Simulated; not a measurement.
# Te2As (built on the sites of a database entry of BiO2): from the cell to its phonons, part 2 of 2

Task: relax Te2As (built on the sites of a database entry of BiO2), then find its harmonic phonons.

DFT LDA, scalar-relativistic, plane waves, PAW.

So far. Step 4 (Relaxing to small forces for the phonons): The forces vanish by symmetry and the pressure is -0.010 GPa, within the tolerances set. The cell now holds 27.81 Å³/atom. Step 5 (Zone-centre response): Before it was imposed, the acoustic sum rule was missed by 4.4e-5 eV/Å². Small misses are needed for a sound result but don't prove that mesh and cutoff are converged. The lowest optical mode is real, 50.1 cm⁻¹. The relaxed cell has a = 6.936 Å (conventional setting).

The structure was built from a prototype and need not be the compound's stable phase.

## (6) Phonons on a q mesh

Stability and thermal properties need the whole zone. Linear response on a 2×2×2 q mesh gives force constants as far as a supercell of that size would.

File input.yaml:

```yaml
crystal:
  lattice:
    - [0.0, 3.4682328996, 3.4682328996]
    - [3.4682328996, 0.0, 3.4682328996]
    - [3.4682328996, 3.4682328996, 0.0]
  atoms:
    - { symbol: As, position: [0.0, 0.0, 0.0] }
    - { symbol: Te, position: [0.75, 0.75, 0.75] }
    - { symbol: Te, position: [0.25, 0.25, 0.25] }
kpoints:
  mp_grid: { grid: [10, 10, 10] }
hamiltonian:
  xc: lda
scf:
  occupations: { method: methfessel_paxton, width: 0.15 }
output:
  eigenvalues: true
phonons:
  method: dfpt
  qmesh: [2, 2, 2]
  temperatures: { t_max: 1000, t_step: 50 }
  qpath:
    path:
      - [[0.0, 0.0, 0.0], [0.5, 0.0, 0.5], [0.625, 0.25, 0.625]]
      - [[0.375, 0.375, 0.75], [0.0, 0.0, 0.0], [0.5, 0.5, 0.5], [0.5, 0.25, 0.75], [0.5, 0.0, 0.5]]
    npoints: 10
```

Started as:

```sh
dft run input.yaml --threads 8 --pin off --max-ram 14336MiB --backend cpu --events-out ev --progress --plain --runs-dir out
```

Numbers of over 12 decimals in the logs are rounded to 6 here.

Output:

```text
[...]
Crystal: 3 atoms, lattice volume = 83.436 Å³
Basis set: ecut = 420 eV, 1639 PW (Γ), exchange–correlation on 72×72×72 points (8 copies of the dense FFT grid, shifted against one another)
Bands: 29, of which v1, the nominal top of the filled ones, is band 24 counted from 1 (23 counted from 0)
Symmetry: 48 space group operations
k-points: 47 of 1000
[...]
SCF iter   1: F=—  HF=-18427.063825 eV  |F-HF|=—  |Δ(HF+E_count)|=         —  Δρ=6.42e-3  dr2=5.28e-2  ethr=1.77e-3  ⟨swp⟩=6.6  Hψ=5883  notcnv=0
[...]
SCF iter   9: F=-18427.046859 eV  HF=-18427.046859 eV  |F-HF|=3.64e-12  |Δ(HF+E_count)|=    0.00e0  S|Δr|=    0.00e0  Δρ=2.30e-8  dr2=3.15e-13  ethr=1.00e-12  ⟨swp⟩=9.4  Hψ=6391  notcnv=0
SCF 1 converged in 9 iterations: F = -18427.046859 eV  dr2 = 3.15e-13
[...]
phonons: the bands overlap, so this run is a metal and interpolates without the dipole-dipole term. If the crystal is really an insulator or semiconductor, its LO-TO splitting is missing
NSCF: frozen V_eff on 47 k-points
WARN: eigensolver did not converge in 2 slots of this pass, the one above among them; of largest residual over every band (k=29): 1 band(s) unlocked (lowest unlocked band 28, counted from 0; max residual 3.27e-4 eV among the unlocked bands, 3.27e-4 eV over every band); of lowest unlocked band (k=26): band 28
[...]
DFPT response loops at q = (0, 0, 0) (fractional): preconditioner auto → Kerker (q_TF=auto, 2.479 Å⁻¹) (partly filled bands, converged f_vac=0.054); β = 1.00, the filter's whole step (`scf.mixing.beta` (0.50) is not read by the response loops under this deck's `scf.mixing.preconditioner`; to damp them name `kerker` or `kerker_dos`, under which they read `scf.mixing.beta`, and type it under 1.00, their step now; both keys bind the ground state too); Broyden in place of MSR1
[...]
SCF converged after 9 iterations
[...]
Free energy (F): -18427.046859 eV
[...]
Internal energy: -18427.042062 eV  (E = F + TS)
E sigma→0 (E₀):  -18427.045659 eV
Entropy (-TS):   -0.004797 eV (-1.599 meV/atom)
Fermi energy:    10.090676 eV
[...]
--- Band table (eV; the first three rows and the last of 47) ---
  k-point 0: bands = [... 20 lower, 6.5760, 6.9472, 6.9472, 6.9472, 11.0469, 11.0469, 11.0469, 14.3117, ... 1 higher]
  k-point 1: bands = [... 20 lower, 6.3321, 7.1930, 7.1930, 7.8311, 10.9414, 10.9626, 10.9626, 14.6932, ... 1 higher]
  k-point 2: bands = [... 20 lower, 6.0765, 7.4542, 7.4542, 8.9371, 10.9034, 10.9272, 10.9272, 15.6255, ... 1 higher]
  k-point 46: bands = [... 20 lower, 7.2361, 7.3652, 10.6870, 10.8355, 11.2878, 11.8783, 12.0797, 15.8743, ... 1 higher]
--- Phonons (Γ-DFPT): 2 representative perturbations + reference (Σ response iterations 6) ---
  ASR residual: 4.795e-5 → 0.000e0 eV/Å²; symmetrization residual: 6.995e-7 eV/Å²
  ASR residual per site (eV/Å²): 4.79e-5 2.18e-5 2.18e-5
  Γ frequencies (cm⁻¹): 0.00 0.00 0.00 50.11 50.11 50.11 84.47 84.47 84.47
--- Phonons (arbitrary-q DFPT): 3 irreducible q on the 2×2×2 mesh ---
  q = [0.0000, 0.0000, 0.0000] (star 1, of the zone-centre solve; hermiticity 7.74e-7, symmetrization 2.30e-11): -0.00 0.00 0.00 50.11 50.11 50.11 84.47 84.47 84.47
  q = [0.0000, 0.0000, -0.5000] (star 4, 2 solved perturbations on 282 of 1000 k-point pairs; hermiticity 8.95e-6, symmetrization 3.28e-11): -51.25 -38.26 -38.26 25.66 25.66 49.34 49.34 75.05 91.95
  q = [0.0000, -0.5000, -0.5000] (star 3, 4 solved perturbations in 546 linear systems a pass and spin channel, the states on 171 of 1000 k-point pairs; hermiticity 3.12e-6, symmetrization 2.81e-12): -72.46 -61.19 -61.19 43.50 43.50 62.92 86.98 86.98 108.26
  sum rule: each row above includes the acoustic sum rule's correction from the zone centre's row sums; it moved no ω² by more than (0.42 cm⁻¹)²
  mesh force constants: q→R imaginary residual 1.12e-16; ASR residual 4.795e-5 → 0.000e0 eV/Å²; symmetrization residual 2.220e-15 eV/Å²
  interpolated dispersion: 62 rows × 9 modes
  density of states and harmonic sums: on the 16×16×16 q-mesh, interpolated from the force constants of a 2×2×2 supercell (no non-analytic term)
  largest difference from the sums on the solved wave vectors: F 1.44e-2 eV, S 4.14e-5 and C_V 1.54e-5 eV/K
  zero-point energy: 0.021617 eV/cell   skipped modes (ω ≤ 0): 431, of them read as no rigid motion or as one in doubt: 428 (3.178e0 modes/cell left out, lowest -72.46 cm⁻¹)   left out of the sums: 3.53e-1 of the cell's modes: C_V's classical limit lies that fraction below 3 k_B per atom; for a crystal, a wire or a layer, F and S can be off by more, and a phonons.interpolated_qmesh denser along its periods is the remedy for the sampling
```

It took 52 s on 8 threads of Arm Neoverse V1, shared host; peak memory 1.8 GiB; 6.6 min of CPU time.

Numbers from this step:

- sum-rule residual before enforcement: 4.79e-5 eV/Å²
- lowest frequency on the path: -72.46 cm⁻¹
- highest frequency on the path or at a solved wavevector: 108.3 cm⁻¹
- lowest mode on the q mesh (acoustic modes at Γ apart): -72.46 cm⁻¹

Frequencies (cm⁻¹) solved at each irreducible wavevector; negative means imaginary. Frequencies by wavevector, by row:

```csv
q in reciprocal lattice units,star,mode 1,mode 2,mode 3,mode 4,mode 5,mode 6,mode 7,mode 8,mode 9
0 0 0,1,0,0,0,50.1,50.1,50.1,84.5,84.5,84.5
0 0 -0.5,4,-51.2,-38.3,-38.3,25.7,25.7,49.3,49.3,75,92
0 -0.5 -0.5,3,-72.5,-61.2,-61.2,43.5,43.5,62.9,87,87,108.3
```

Interpolated from a 2×2×2 q mesh. Phonon branches along the path, in cm⁻¹:

| point | branch 1 | branch 2 | branch 3 | branch 4 | branch 5 | branch 6 | branch 7 | branch 8 | branch 9 |
| --- | --- | --- | --- | --- | --- | --- | --- | --- | --- |
| Γ | 0 | 0 | 0 | 50 | 50 | 50 | 84 | 84 | 84 |
| X | -72 | -61 | -61 | 44 | 44 | 63 | 87 | 87 | 108 |
| U | -62 | -55 | -53 | 16 | 27 | 61 | 78 | 88 | 101 |
| jump to K | -62 | -55 | -53 | 16 | 27 | 61 | 78 | 88 | 101 |
| Γ | 0 | 0 | 0 | 50 | 50 | 50 | 84 | 84 | 84 |
| L | -51 | -38 | -38 | 26 | 26 | 49 | 49 | 75 | 92 |
| W | -61 | -47 | -46 | -27 | -27 | 71 | 71 | 94 | 98 |
| X | -72 | -61 | -61 | 44 | 44 | 63 | 87 | 87 | 108 |

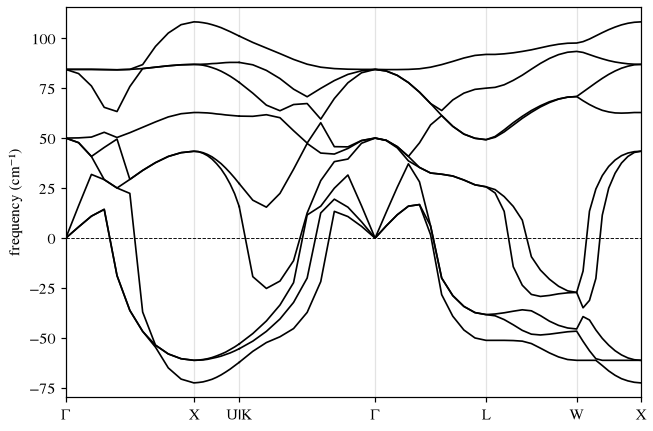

Phonon branches along the path.

The phonon density of states has structure finer than the step of the table below, so its rows give means over 10 cm⁻¹, whole bins alone (the curve runs from -73 to 109 cm⁻¹). Peaks (cm⁻¹: height): -51.0: 0.130, 27.0: 0.0702, 63.0: 0.0973, 87.0: 0.144.

Tetrahedra on a 16×16×16 mesh, mean over bins of 2 cm-1. Interpolated from a 2×2×2 q mesh. Phonon density of states against wavenumber; means over each step:

```csv
wavenumber (cm⁻¹),phonon density of states (1/cm⁻¹/cell)
-60,0.0488
-50,0.0986
-40,0.0644
-30,0.0410
-20,0.0317
-10,0.0204
0,0.0192
10,0.0307
20,0.0517
30,0.0552
40,0.0313
50,0.0443
60,0.0737
70,0.0654
80,0.0821
90,0.101
100,0.0333
```

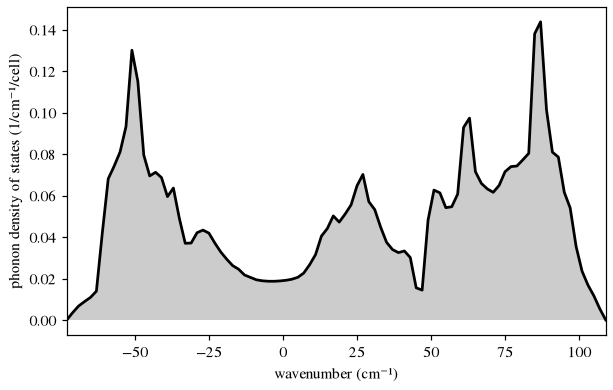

Phonon density of states, plotted against wavenumber.

The partial phonon density of states has structure finer than the step of the table below, so its rows give means over 10 cm⁻¹, whole bins alone (the curve runs from -81.7 to 121 cm⁻¹). Peaks (cm⁻¹: height): As -49.8: 0.0695, 11.3: 0.0143, 61.0: 0.0275, 91.6: 0.0159; Te -49.8: 0.0444, 21.5: 0.0521, 86.5: 0.116.

Phonopy on the run's constants, 15x15x15 mesh, Gaussian sigma 2.0 cm-1. Interpolated from a 2×2×2 q mesh. The partial phonon density of states by wavenumber; means over each step; values in 1/cm⁻¹/cell:

```csv
wavenumber (cm⁻¹),As,Te
-70,1.9e-4,0.00551
-60,0.0317,0.0188
-50,0.0623,0.0347
-40,0.0428,0.0199
-30,0.0282,0.0166
-20,0.0181,0.0158
-10,0.0101,0.0127
0,0.00105,0.00340
10,0.0105,0.0208
20,0.0122,0.0456
30,0.0104,0.0430
40,0.00787,0.0248
50,0.0127,0.0319
60,0.0213,0.0529
70,0.00796,0.0578
80,0.00558,0.0780
90,0.0141,0.0841
100,0.00302,0.0306
110,3.3e-5,0.00308
```

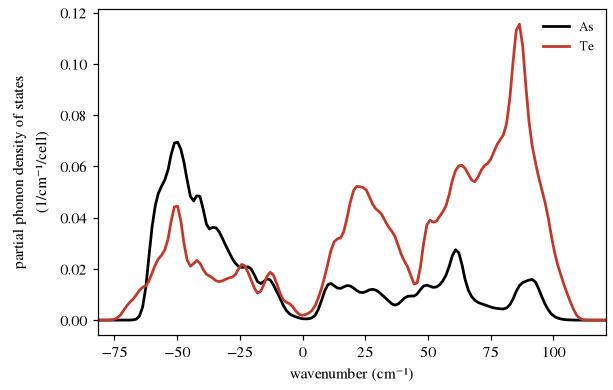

Partial phonon density of states against wavenumber.

Symmetry leaves 3 wavevectors to solve. The lowest mode among them, the acoustic zeros apart, lies at q = (0, -0.5, -0.5) and is imaginary, 72.5i cm⁻¹, so the energy falls along it.

## (7) Isotope substitution

An isotope changes the mass and not the force constants, so no new electronic calculation is needed; the shifts show which modes move this element.

The same force constants with the mass of Te changed from 127.600 to 129.906 u (phonopy, no LO-TO term). Both lists are sorted by frequency; levels can cross, so a row need not hold one and the same mode. Modes under 3 cm⁻¹ are left out. Isotope shifts, by row:

```
          q  rank  natural mass (cm⁻¹)  changed mass (cm⁻¹)
      0 0 0     4                50.11                50.01
      0 0 0     5                50.11                50.01
      0 0 0     6                50.11                50.01
      0 0 0     7                84.47                83.72
      0 0 0     8                84.47                83.72
      0 0 0     9                84.47                83.72
   0 0 -0.5     1               -51.25               -51.04
   0 0 -0.5     2               -38.26               -38.26
   0 0 -0.5     3               -38.26               -38.26
   0 0 -0.5     4                25.66                25.43
   0 0 -0.5     5                25.66                25.43
   0 0 -0.5     6                49.34                 48.9
   0 0 -0.5     7                49.34                 48.9
   0 0 -0.5     8                75.05                74.38
   0 0 -0.5     9                91.95                91.49
0 -0.5 -0.5     1               -72.46               -71.81
0 -0.5 -0.5     2               -61.19               -61.14
0 -0.5 -0.5     3               -61.19               -61.14
0 -0.5 -0.5     4                 43.5                43.11
0 -0.5 -0.5     5                 43.5                43.11
0 -0.5 -0.5     6                62.92                62.92
0 -0.5 -0.5     7                86.98                86.28
0 -0.5 -0.5     8                86.98                86.28
0 -0.5 -0.5     9                108.3                107.3
```

A mode of this element alone would shift by -0.89 %. The highest zone-centre frequency without the field goes from 84.5 to 83.7 cm⁻¹ (-0.9 %). The product of the frequency ratios over all optical modes at Γ is 0.968; the product rule, (m/m′)^(3k/2) (M′/M)^(3/2) with k = 2 such atoms and M the mass of the cell, gives 0.968.

## (8) Summary of results

* space group after relaxation (within 0.01 Å): Fm-3m
* volume per atom: 27.8 Å³
* electronic character: no gap on this mesh
* highest optical mode at the zone centre (no LO-TO term): 84.5 cm⁻¹
* lowest optical zone-centre mode: 50.1 cm⁻¹
* lowest mode on the q mesh (acoustic modes at Γ apart): -72.5 cm⁻¹
* highest frequency on the path or at a solved wavevector: 108 cm⁻¹
* imaginary modes on the 2×2×2 q mesh: yes

Modes are clearly imaginary (beyond 10i cm⁻¹) at 2 of the 3 irreducible wavevectors, most at q = (0, -0.5, -0.5) (72.5i cm⁻¹), so this structure is not a minimum of the energy. The optical modes at Γ span 50 to 84 cm⁻¹. The highest mode in this list at Γ, 84.5 cm⁻¹, is mostly motion of Te (100 % of the kinetic energy). With no gap, or one that is small against the smearing, the frequencies hang on the k mesh and the smearing, most of all near Kohn anomalies. The phonon runs are without spin polarisation, although the cell has an odd electron count. Spin-orbit coupling is left out, which can matter for the heavy elements here. A phonon run warned that its eigensolver left some bands unconverged in a pass. The starting cell was built on a prototype and not taken from a measurement, so the phase need not exist. These are harmonic frequencies at zero temperature: anharmonic shifts, linewidths and thermal expansion are left out.

[Logs are printed without paths, hosts, clocks, repeated set-up lines and the standing remarks that a program may print on its own settings, such as how far it seeks lower states.]

[Hosts, paths, dates, database ids (printed as entryN), source tags and the programs' standing remarks are cut or masked in the printed files.]
